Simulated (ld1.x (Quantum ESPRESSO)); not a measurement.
# Se: generating and testing an ultrasoft potential

Do these settings give a usable potential? It is generated, then checked for transferability, scattering, ghosts and hardness.

The numbers are computed with ld1.x (Quantum ESPRESSO) 7.5 (LDA (PW92), scalar-relativistic, spin-unpolarised reference atom).

**1. The design**

Typed settings, in words:

- element: selenium (Se, Z = 34)
- type: ultrasoft
- frozen core: [Ar]
- valence charge: 16
- reference configuration: 3d10 4s2 4p4
- partial waves: 4s (bound): rcut 1.30, rcutus 1.80 bohr; 4s channel at 2 Ry: rcut 1.30, rcutus 1.80 bohr; 4p (bound): rcut 1.25, rcutus 1.40 bohr; 4p channel at 1.45 Ry: rcut 1.25, rcutus 1.40 bohr; 3d (bound): rcut 0.80, rcutus 0.85 bohr; 3d channel at -3.5 Ry: rcut 0.80, rcutus 0.85 bohr
- local potential: all-electron potential smoothed inside 1.45 bohr (lloc = -1)
- core correction: not asked for
- augmentation charge: built from norm-conserving waves at rcut, not smoothed further

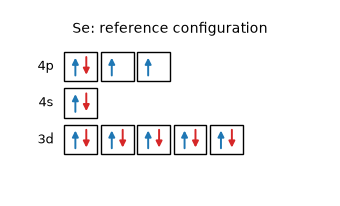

The outer shells as boxes. The arrows follow Hund's rule for the drawing; the calculation itself is spin-unpolarised.

**2. Generation**

Se.in

```
 &input
   title='Se', zed=34., rel=1, dft='PW', iswitch=3,
   config='[Ar] 3d10 4s2 4p4',
   nld=3, rlderiv=1.95, eminld=-6.0, emaxld=5.0, deld=0.02
 /
 &inputp
   pseudotype=3, tm=.true., lloc=-1, rcloc=1.45,
   nlcc=.false.,
   file_pseudopw='Se.UPF', file_wfcaegen='ae.wfc', file_wfcncgen='nc.wfc', file_beta='beta', file_chi='chi', file_wfcusgen='us.wfc'
 /
6
4S  1  0   2.00   0.00  1.30  1.80  0.0
4S  1  0   0.00   2.00  1.30  1.80  0.0
4P  2  1   4.00   0.00  1.25  1.40  0.0
4P  2  1   0.00   1.45  1.25  1.40  0.0
3D  3  2  10.00   0.00  0.80  0.85  0.0
3D  3  2   0.00  -3.50  0.80  0.85  0.0
 &test
   configts(1)='3d10 4s2 4p4'
 /
```

Launch:

```bash
$ ld1.x < Se.in > Se.out
```

Output in Se.out (without the banner and most projector matrices):

```text
     Program LD1 v.7.5
     --------------------------- All-electron run ----------------------------

     Se
     scalar relativistic calculation

     atomic number is 34.00
     dft =PW   lsd =0 sic =0 latt =0  beta=0.20 tr2=1.0E-14
     Exchange-correlation= PW
                           (   1   4   0   0   0   0   0)
     mesh =1211 r(mesh) =  99.34906 a.u. xmin = -7.00 dx = 0.01250
     1 Ry =  13.60569312 eV, c = 137.03599908

     n l     nl                  e(Ry)          e(Ha)          e(eV)
     1 0     1S 1( 2.00)      -917.5321      -458.7661    -12483.6608
     2 0     2S 1( 2.00)      -117.9437       -58.9718     -1604.7055
     2 1     2P 1( 6.00)      -103.8475       -51.9237     -1412.9170
     3 0     3S 1( 2.00)       -15.6306        -7.8153      -212.6650
     3 1     3P 1( 6.00)       -11.2234        -5.6117      -152.7025
     3 2     3D 1(10.00)        -3.9239        -1.9620       -53.3874
     4 0     4S 1( 2.00)        -1.2850        -0.6425       -17.4832
     4 1     4P 1( 4.00)        -0.4892        -0.2446        -6.6554

     final scf error:  5.9E-15 reached in  25 iterations

     Etot =   -4853.578345 Ry,   -2426.789173 Ha,  -66036.297513 eV

     Ekin =    4950.969606 Ry,    2475.484803 Ha,   67361.373120 eV
     Encl =  -11707.502809 Ry,   -5853.751405 Ha, -159288.690459 eV
     Eh   =    2072.112906 Ry,    1036.056453 Ha,   28192.532311 eV
     Exc  =    -169.158048 Ry,     -84.579024 Ha,   -2301.512486 eV

     normalization and overlap integrals

     s(1S/1S) =  1.000000  <r> =   0.0441  <r2> =    0.0026  r(max) =   0.0287
     s(2S/2S) =  1.000000  <r> =   0.1962  <r2> =    0.0454  r(max) =   0.1651
     s(2P/2P) =  1.000000  <r> =   0.1713  <r2> =    0.0359  r(max) =   0.1318
     s(3S/3S) =  1.000000  <r> =   0.5752  <r2> =    0.3812  r(max) =   0.5021
     s(3P/3P) =  1.000000  <r> =   0.5904  <r2> =    0.4093  r(max) =   0.5021
     s(3D/3D) =  1.000000  <r> =   0.6311  <r2> =    0.4989  r(max) =   0.4487
     s(4S/4S) =  1.000000  <r> =   1.7888  <r2> =    3.6847  r(max) =   1.5085
     s(4P/4P) =  1.000000  <r> =   2.2971  <r2> =    6.2498  r(max) =   1.7970

     ------------------------ End of All-electron run ------------------------

     --------------------- Generating US pseudopotential ---------------------

      Generating local potential from pseudized AE potential:
      Matching radius rcloc =   1.4500

      Local pseudo, rcloc= 1.453 Estimated cut-off energy=    11.67 Ry

      Wfc   4S  rcut= 1.315  Using Troullier-Martins method
      Wfc-us  4S rcutus= 1.820  Estimated cut-off energy=    14.33 Ry

      Wfc   4S  rcut= 1.315  Using Troullier-Martins method
      Wfc-us  4S rcutus= 1.820  Estimated cut-off energy=    24.11 Ry

      Wfc   4P  rcut= 1.251  Using Troullier-Martins method
      Wfc-us  4P rcutus= 1.417  Estimated cut-off energy=    35.44 Ry

      Wfc   4P  rcut= 1.251  Using Troullier-Martins method
      Wfc-us  4P rcutus= 1.417  Estimated cut-off energy=    37.94 Ry

      Wfc   3D  rcut= 0.797  Using Troullier-Martins method
      Wfc-us  3D rcutus= 0.860  Estimated cut-off energy=   157.79 Ry

      Wfc   3D  rcut= 0.797  Using Troullier-Martins method
      Wfc-us  3D rcutus= 0.860  Estimated cut-off energy=   160.42 Ry

     ------------------- End of pseudopotential generation -------------------

     [... the all-electron block is printed once more ...]


     Computing logarithmic derivative in   1.94918
     Computing logarithmic derivative in   1.94918
     Computing the partial wave expansion
     R is outside the sphere for l=    0 j= 0.00
     R is outside the sphere for l=    0 j= 0.00
     R is outside the sphere for l=    1 j= 0.00
     R is outside the sphere for l=    1 j= 0.00
     R is outside the sphere for l=    2 j= 0.00
     R is outside the sphere for l=    2 j= 0.00

     ---------------------- Testing the pseudopotential ----------------------

     Se
     scalar relativistic calculation

     atomic number is 34.00   valence charge is 16.00
     dft =PW   lsd =0 sic =0 latt =0  beta=0.20 tr2=1.0E-14
     mesh =1211 r(mesh) =  99.34906 xmin = -7.00 dx = 0.01250

     n l     nl             e AE (Ry)        e PS (Ry)    De AE-PS (Ry)
     3 2     3D   1(10.00)       -3.92390       -3.92391        0.00000
     1 0     4S   1( 2.00)       -1.28499       -1.28499        0.00000
     2 1     4P   1( 4.00)       -0.48916       -0.48916       -0.00000

     eps = 2.8E-15  iter =  4

     Etot =   -4853.578345 Ry,   -2426.789173 Ha,  -66036.297513 eV
     Etotps =  -260.158738 Ry,    -130.079369 Ha,   -3539.639959 eV

     Ekin =     150.589028 Ry,      75.294514 Ha,    2048.868102 eV
     Encl =    -549.947575 Ry,    -274.973788 Ha,   -7482.417941 eV
     Ehrt =     225.141139 Ry,     112.570570 Ha,    3063.201251 eV
     Ecxc =     -27.654411 Ry,     -13.827205 Ha,    -376.257425 eV
     Epseu=     -58.286920 Ry,     -29.143460 Ha,    -793.033947 eV

     ---------------------- End of pseudopotential test ----------------------
```

It took 1.9 s on 1 thread of Neoverse-V1, shared host. (Generation and the later configuration tests together.)

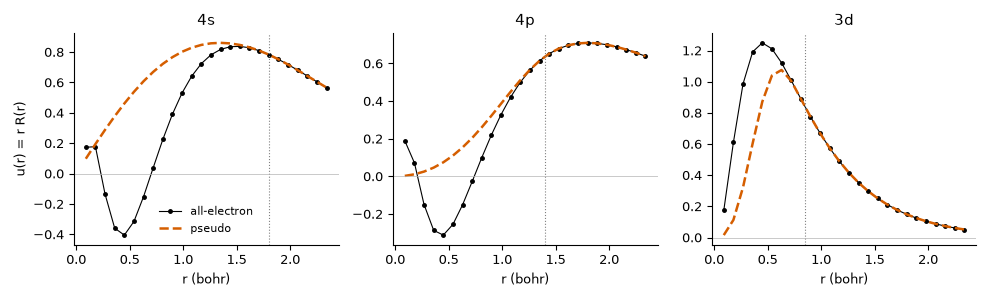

Bound waves of the atom and their pseudo partners (4s, 4p, 3d), with the matching radii dotted. The curves join 26 sampled radii, too few to resolve the innermost nodes.

**3. Configuration tests**

Se.test.in

```
 &input
   title='Se', zed=34., rel=1, dft='PW', iswitch=2,
   config='[Ar] 3d10 4s2 4p4'
 /
 &test
   file_pseudo='Se.UPF', nconf=10,
   configts(1)='3d10 4s2 4p4',
   configts(2)='3d10 4s2 4p3',
   configts(3)='3d10 4s2 4p2',
   configts(4)='3d10 4s2 4p1',
   configts(5)='3d10 4s2 4p3.5',
   configts(6)='3d10 4s0 4p6',
   configts(7)='3d10 4s1 4p5',
   configts(8)='3d10 4s2 4p0',
   configts(9)='3d10 4s2 4p4', lsdts(9)=1,
   configts(10)='3d10 4s2 4p3', lsdts(10)=1
 /
```

Launch:

```bash
$ ld1.x < Se.test.in > Se.test.out
```

Se.test.out, the pseudopotential blocks, each with the warnings that came before it:

```text
     ---------------------- Testing the pseudopotential ----------------------

     Se
     scalar relativistic calculation

     atomic number is 34.00   valence charge is 16.00
     dft =PW   lsd =0 sic =0 latt =0  beta=0.20 tr2=1.0E-14
     mesh =1211 r(mesh) =  99.34906 xmin = -7.00 dx = 0.01250

     n l     nl             e AE (Ry)        e PS (Ry)    De AE-PS (Ry)
     3 2     3D   1(10.00)       -3.92390       -3.92391        0.00000
     1 0     4S   1( 2.00)       -1.28499       -1.28499        0.00000
     2 1     4P   1( 4.00)       -0.48916       -0.48916       -0.00000

     eps = 2.8E-15  iter =  4

     Etot =   -4853.578345 Ry,   -2426.789173 Ha,  -66036.297513 eV
     Etotps =  -260.158738 Ry,    -130.079369 Ha,   -3539.639958 eV

     Ekin =     150.589028 Ry,      75.294514 Ha,    2048.868103 eV
     Encl =    -549.947575 Ry,    -274.973788 Ha,   -7482.417940 eV
     Ehrt =     225.141139 Ry,     112.570570 Ha,    3063.201251 eV
     Ecxc =     -27.654411 Ry,     -13.827205 Ha,    -376.257425 eV
     Epseu=     -58.286920 Ry,     -29.143460 Ha,    -793.033947 eV

     ---------------------- End of pseudopotential test ----------------------

     ---------------------- Testing the pseudopotential ----------------------

     Se
     [...]
     n l     nl             e AE (Ry)        e PS (Ry)    De AE-PS (Ry)
     3 2     3D   1(10.00)       -4.69557       -4.69401       -0.00156
     1 0     4S   1( 2.00)       -1.99031       -1.99014       -0.00017
     2 1     4P   1( 3.00)       -1.14542       -1.14531       -0.00011

     eps = 8.1E-15  iter = 12

     Etot =   -4852.769589 Ry,   -2426.384795 Ha,  -66025.293826 eV
     Etotps =  -259.349899 Ry,    -129.674949 Ha,   -3528.635137 eV
     dEtot_ae =       0.808756 Ry
     dEtot_ps =       0.808839 Ry,   Delta E=      -0.000083 Ry

     [...]
     ---------------------- End of pseudopotential test ----------------------

     Warning: n=3, l=2 expected 0 nodes, found 1
     ---------------------- Testing the pseudopotential ----------------------

     Se
     [...]
     n l     nl             e AE (Ry)        e PS (Ry)    De AE-PS (Ry)
     3 2     3D   1(10.00)       -5.59418       -5.58923       -0.00496
     1 0     4S   1( 2.00)       -2.78630       -2.78565       -0.00065
     2 1     4P   1( 2.00)       -1.88919       -1.88873       -0.00046

     eps = 8.5E-15  iter = 13

     Etot =   -4851.258877 Ry,   -2425.629438 Ha,  -66004.739535 eV
     Etotps =  -257.839202 Ry,    -128.919601 Ha,   -3508.081064 eV
     dEtot_ae =       2.319469 Ry
     dEtot_ps =       2.319536 Ry,   Delta E=      -0.000067 Ry

     [...]
     ---------------------- End of pseudopotential test ----------------------

     ---------------------- Testing the pseudopotential ----------------------

     Se
     [...]
     n l     nl             e AE (Ry)        e PS (Ry)    De AE-PS (Ry)
     3 2     3D   1(10.00)       -6.59766       -6.58694       -0.01073  !
     1 0     4S   1( 2.00)       -3.65172       -3.65004       -0.00168
     2 1     4P   1( 1.00)       -2.70093       -2.69964       -0.00128

     eps = 4.3E-16  iter = 13

     Etot =   -4848.969198 Ry,   -2424.484599 Ha,  -65973.586869 eV
     Etotps =  -255.549979 Ry,    -127.774989 Ha,   -3476.934591 eV
     dEtot_ae =       4.609147 Ry
     dEtot_ps =       4.608759 Ry,   Delta E=       0.000388 Ry

     [...]
     ---------------------- End of pseudopotential test ----------------------

     ---------------------- Testing the pseudopotential ----------------------

     Se
     [...]
     n l     nl             e AE (Ry)        e PS (Ry)    De AE-PS (Ry)
     3 2     3D   1(10.00)       -4.29190       -4.29132       -0.00058
     1 0     4S   1( 2.00)       -1.62446       -1.62440       -0.00006
     2 1     4P   1( 3.50)       -0.80469       -0.80465       -0.00004

     eps = 5.6E-15  iter =  9

     Etot =   -4853.256075 Ry,   -2426.628037 Ha,  -66031.912797 eV
     Etotps =  -259.836425 Ry,    -129.918212 Ha,   -3535.254657 eV
     dEtot_ae =       0.322271 Ry
     dEtot_ps =       0.322314 Ry,   Delta E=      -0.000043 Ry

     [...]
     ---------------------- End of pseudopotential test ----------------------

     ---------------------- Testing the pseudopotential ----------------------

     Se
     [...]
     n l     nl             e AE (Ry)        e PS (Ry)    De AE-PS (Ry)
     3 2     3D   1(10.00)       -4.14913       -4.13993       -0.00920  !
     1 0     4S   1( 0.00)       -1.40336       -1.40292       -0.00044
     2 1     4P   1( 6.00)       -0.57560       -0.57549       -0.00010

     eps = 6.6E-15  iter = 13

     Etot =   -4851.954000 Ry,   -2425.977000 Ha,  -66014.197177 eV
     Etotps =  -258.534630 Ry,    -129.267315 Ha,   -3517.542835 eV
     dEtot_ae =       1.624345 Ry
     dEtot_ps =       1.624109 Ry,   Delta E=       0.000236 Ry

     [...]
     ---------------------- End of pseudopotential test ----------------------

     ---------------------- Testing the pseudopotential ----------------------

     Se
     [...]
     n l     nl             e AE (Ry)        e PS (Ry)    De AE-PS (Ry)
     3 2     3D   1(10.00)       -4.03921       -4.03468       -0.00453
     1 0     4S   1( 1.00)       -1.34619       -1.34598       -0.00020
     2 1     4P   1( 5.00)       -0.53376       -0.53372       -0.00004

     eps = 4.2E-16  iter = 11

     Etot =   -4852.774145 Ry,   -2426.387072 Ha,  -66025.355808 eV
     Etotps =  -259.354572 Ry,    -129.677286 Ha,   -3528.698716 eV
     dEtot_ae =       0.804201 Ry
     dEtot_ps =       0.804166 Ry,   Delta E=       0.000034 Ry

     [...]
     ---------------------- End of pseudopotential test ----------------------

     ---------------------- Testing the pseudopotential ----------------------

     Se
     [...]
     n l     nl             e AE (Ry)        e PS (Ry)    De AE-PS (Ry)
     3 2     3D   1(10.00)       -7.69237       -7.67276       -0.01961  !
     1 0     4S   1( 2.00)       -4.57100       -4.56728       -0.00372
     2 1     4P   1( 0.00)       -3.56492       -3.56193       -0.00299

     eps = 2.1E-15  iter = 10

     Etot =   -4845.840393 Ry,   -2422.920196 Ha,  -65931.017306 eV
     Etotps =  -252.422719 Ry,    -126.211360 Ha,   -3434.386053 eV
     dEtot_ae =       7.737953 Ry
     dEtot_ps =       7.736019 Ry,   Delta E=       0.001933 Ry

     [...]
     ---------------------- End of pseudopotential test ----------------------

     ---------------------- Testing the pseudopotential ----------------------

     Se
     [...]
     n l     nl             e AE (Ry)        e PS (Ry)    De AE-PS (Ry)
     3 2     3D   1( 5.00)       -3.92341       -3.92389        0.00048
     1 0     4S   1( 1.00)       -1.32539       -1.32664        0.00125
     2 1     4P   1( 3.00)       -0.52732       -0.52784        0.00052
     3 2     3D   2( 5.00)       -3.90680       -3.90565       -0.00115
     1 0     4S   2( 1.00)       -1.22498       -1.22302       -0.00195
     2 1     4P   2( 1.00)       -0.43370       -0.43274       -0.00096

     eps = 4.0E-15  iter = 13

     Etot =   -4853.624848 Ry,   -2426.812424 Ha,  -66036.930212 eV
     Etotps =  -260.205991 Ry,    -130.102996 Ha,   -3540.282865 eV
     dEtot_ae =      -0.046503 Ry
     dEtot_ps =      -0.047253 Ry,   Delta E=       0.000750 Ry

     [...]
     ---------------------- End of pseudopotential test ----------------------

     ---------------------- Testing the pseudopotential ----------------------

     Se
     [...]
     n l     nl             e AE (Ry)        e PS (Ry)    De AE-PS (Ry)
     3 2     3D   1( 5.00)       -4.69062       -4.68944       -0.00118
     1 0     4S   1( 1.00)       -2.05437       -2.05609        0.00172
     2 1     4P   1( 3.00)       -1.20788       -1.20855        0.00067
     3 2     3D   2( 5.00)       -4.66170       -4.65770       -0.00400
     1 0     4S   2( 1.00)       -1.87603       -1.87180       -0.00423
     2 1     4P   2( 0.00)       -1.03481       -1.03240       -0.00241

     eps = 7.3E-15  iter = 11

     Etot =   -4852.896852 Ry,   -2426.448426 Ha,  -66027.025324 eV
     Etotps =  -259.479472 Ry,    -129.739736 Ha,   -3530.398072 eV
     dEtot_ae =       0.681493 Ry
     dEtot_ps =       0.679266 Ry,   Delta E=       0.002227 Ry

     [...]
     ---------------------- End of pseudopotential test ----------------------
```

The tests as a table, with energies relative to 3d10 4s2 4p4. Spin-polarised rows fill open shells by Hund's rule and count from the unpolarised reference. A star marks tests that logged a warning.

```tsv
valence configuration	charge	ΔE all-electron (eV)	error AE − PS (meV)
3d10 4s2 4p3	+1	11.004	-1.1
3d10 4s2 4p2 *	+2	31.558	-0.9
3d10 4s2 4p1	+3	62.711	+5.3
3d10 4s2 4p3.5	+0.5	4.385	-0.6
3d10 4s0 4p6	0	22.100	+3.2
3d10 4s1 4p5	0	10.942	+0.5
3d10 4s2 4p0	+4	105.280	+26
3d10 4s2 4p4 (spin-polarised)	0	-0.633	+10
3d10 4s2 4p3 (spin-polarised)	+1	9.272	+30
```

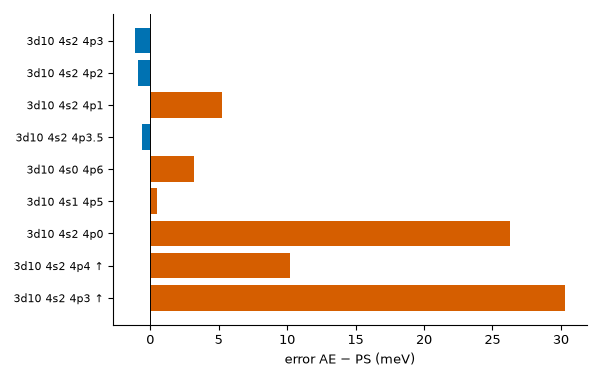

Error of the potential in each test configuration; ↑ marks spin-polarised tests.

**4. Logarithmic derivatives**

Taken from the files of the generation run. The phase is arctan(r·u′/u) with u = r·R, unwrapped, with energies in Ry. A pole is an energy at which the radial function vanishes at the test radius. The pseudo phase is shifted by a multiple of π to meet the all-electron one at the reference energy. Levels narrower than the energy grid can be missing from the poles. The last column is the largest difference on the grid between −1 and +1 Ry.

| channel | radius (bohr) | reference (Ry) | poles AE | poles PS | window around the reference with phases within 0.05 rad (Ry) | largest difference near zero (rad) |
| --- | --- | --- | --- | --- | --- | --- |
| s | 1.95 | -1.28 | 1.13 | 1.13 | the whole range | 0.000 |
| p | 1.95 | -0.49 | 2.79 | 2.79 | the whole range | 0.000 |
| d | 1.95 | -3.92 | -3.87 | -3.87 | the whole range | 0.001 |

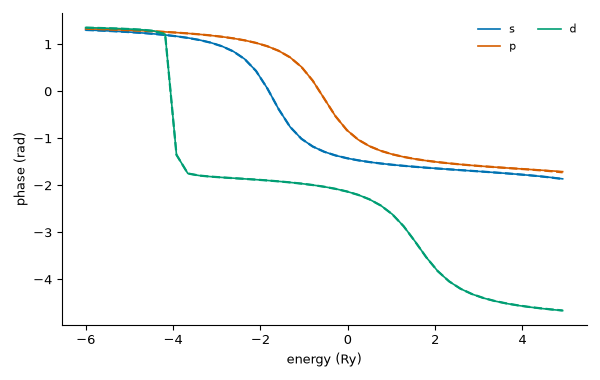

All-electron (solid) and pseudo (dashed) phases against energy.

**5. Plane-wave convergence, by spherical Bessel functions**

A separate test, outside the generator: the pseudo-atom's Hamiltonian at the reference potential is diagonalised in spherical Bessel functions j_l(qr) that vanish at 20 bohr, with q² up to the cutoff.

All-electron valence levels (Ry): 4s -1.2850, 4p -0.4892, 3d -3.9239. The lowest levels of each channel (Ry) by cutoff; the last column sums, over occupied levels, occupation times the distance from the level at 400 Ry. A positive value at high cutoff is not a bound level.

| cutoff (Ry) | s #1 | p #1 | d #1 | f #1 | Σ f·Δε (mRy) |
| --- | --- | --- | --- | --- | --- |
| 8 | -1.2848 | -0.4807 | 0.0661 | 0.1165 | 39935.2 |
| 15 | -1.2848 | -0.4835 | 0.0622 | 0.1165 | 39884.4 |
| 25 | -1.2850 | -0.4884 | -0.0037 | 0.1165 | 39206.2 |
| 40 | -1.2850 | -0.4890 | -0.7629 | 0.1165 | 31610.5 |
| 55 | -1.2850 | -0.4892 | -2.0530 | 0.1165 | 18709.2 |
| 90 | -1.2850 | -0.4892 | -3.6598 | 0.1165 | 2641.6 |
| 120 | -1.2850 | -0.4892 | -3.8965 | 0.1165 | 274.5 |
| 180 | -1.2850 | -0.4892 | -3.9216 | 0.1165 | 23.6 |
| 230 | -1.2850 | -0.4892 | -3.9234 | 0.1165 | 4.9 |
| 260 | -1.2850 | -0.4892 | -3.9237 | 0.1165 | 2.1 |
| 400 | -1.2850 | -0.4892 | -3.9239 | 0.1165 | 0.0 |

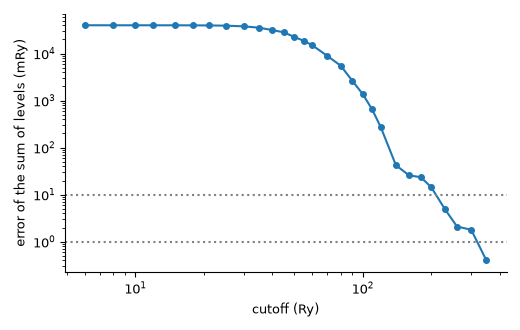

Occupation-weighted error of the valence levels against the cutoff; the dotted lines mark 10 and 1 mRy.

The sum stays within 10 mRy from 230 Ry and within 1 mRy only somewhere over 300 Ry. The sum leaves out empty levels, which can need more. Ghost test: no level below the all-electron spectrum of its channel (s, p, d, f tested).

**6. Outcome**

```
                                                quantity                      value
               cutoffs for 10 and 1 mRy, occupied levels     230 Ry and over 300 Ry
                                            bound ghosts                 none found
         largest test error (AE − PS), unpolarised tests  +26 meV, for 3d10 4s2 4p0
largest phase difference near zero energy, channels read                  0.001 rad
         lowest eigenvalue of the overlap (Bessel basis)                  0.367 (s)
```

**Reading.** The worst unpolarised test, 3d10 4s2 4p0, is off by 26 meV on 105.3 eV; by total energies transferability rates as fair. That test lies far up in energy; among those under 40 eV, nearer to bonding, the largest error is 3.2 meV. By its cutoff, 230 Ry for the looser tolerance, it is very hard. The tighter tolerance needs over 300 Ry, and converged work needs a cutoff nearer that. The slowest occupied level is 3d: taken alone it needs 230 Ry to come within 1 mRy, against 25 Ry for 4p. No bound ghost shows below the valence levels. Near zero energy the phases of the channels with partial waves agree within 0.001 rad.
